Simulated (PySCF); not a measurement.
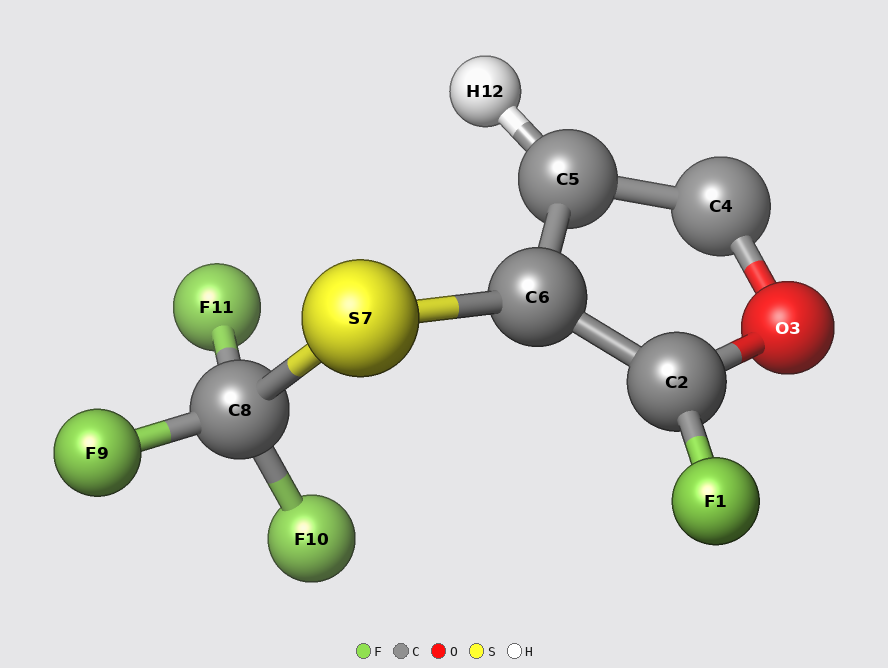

Charge 0, doublet. Computed geometry: GFN2-xTB optimisation. No frequency run is at hand to confirm it as a minimum. Method: UKS B3LYP, pcH-1 on C F H O S, non-relativistic (PySCF 2.14.0). Fermi-contact and spin-dipolar terms alone, no spin-orbit part.

Which nucleus has the largest dipolar (anisotropic) hyperfine coupling?

Answer. 13C at C4: principal values −77.2, −50.6, 127.8 MHz.

List the isotropic and dipolar parts for the nuclei with the largest dipolar parts, one of each equivalent set.

```json
{"atom": "C4", "isotope": "13C", "a_iso (MHz)": "676.7", "dipolar part (MHz)": "−77.2, −50.6, 127.8"}
{"atom": "F1", "isotope": "19F", "a_iso (MHz)": "1.3", "dipolar part (MHz)": "−28.8, −9.1, 38.0"}
{"atom": "C5", "isotope": "13C", "a_iso (MHz)": "56.3", "dipolar part (MHz)": "−23.9, −4.2, 28.1"}
{"atom": "H12", "isotope": "1H", "a_iso (MHz)": "10.9", "dipolar part (MHz)": "−7.7, −4.7, 12.4"}
{"atom": "O3", "isotope": "17O", "a_iso (MHz)": "−130.6", "dipolar part (MHz)": "−11.8, 5.6, 6.2"}
{"atom": "C2", "isotope": "13C", "a_iso (MHz)": "39.8", "dipolar part (MHz)": "−11.0, −0.5, 11.5"}
{"atom": "C6", "isotope": "13C", "a_iso (MHz)": "32.4", "dipolar part (MHz)": "−4.4, −4.0, 8.5"}
{"atom": "S7", "isotope": "33S", "a_iso (MHz)": "0.7", "dipolar part (MHz)": "−3.7, −2.8, 6.5"}
```

Timing: the PySCF run behind this (12 atoms in its input) took 74 s (wall time) on one thread of AMD EPYC 9R45, with a peak memory of 1.1 GiB. The host was shared, so the time is rough.
